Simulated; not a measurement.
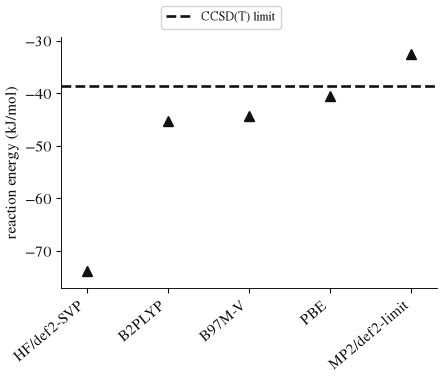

Electronic reaction energy of CH₈OSi₃ (OC[SiH]1[SiH2][SiH2]1) + H₂ ([H][H]) → Si₃H₆ ([SiH2]1[SiH2][SiH2]1) + CH₄O (CO) (SMILES in brackets) at several levels (functionals in def2-TZVPP unless a basis is named), isolated molecules at PBE0-D4 triple-zeta geometries, minima by their frequencies, no zero-point or thermal terms. The line is frozen-core CCSD(T) at the basis limit (MP2 extrapolated from triple and quadruple zeta, plus CCSD(T) less MP2 in a smaller set). B2PLYP holds a correlation term that converges slowly with the basis, so part of the distance to the limit is basis error. No dispersion term is added to B2PLYP and PBE. The distance of HF/def2-SVP to the limit includes basis error.

Which level comes closest to the line (CCSD(T) limit), and which misses most?

Answer. Closest PBE (−40.5 kJ/mol), against −38.6 kJ/mol; farthest HF/def2-SVP (−73.8 kJ/mol).

Give the values.

Answer.
```csv
level,kJ/mol,less CCSD(T) limit
HF/def2-SVP,−73.8,−35.2
B2PLYP,−45.3,−6.7
B97M-V,−44.4,−5.8
PBE,−40.5,−1.9
MP2/def2-limit,−32.6,6.0
CCSD(T) limit,−38.6,0.0
```

Note: one conformer of each flexible molecule.
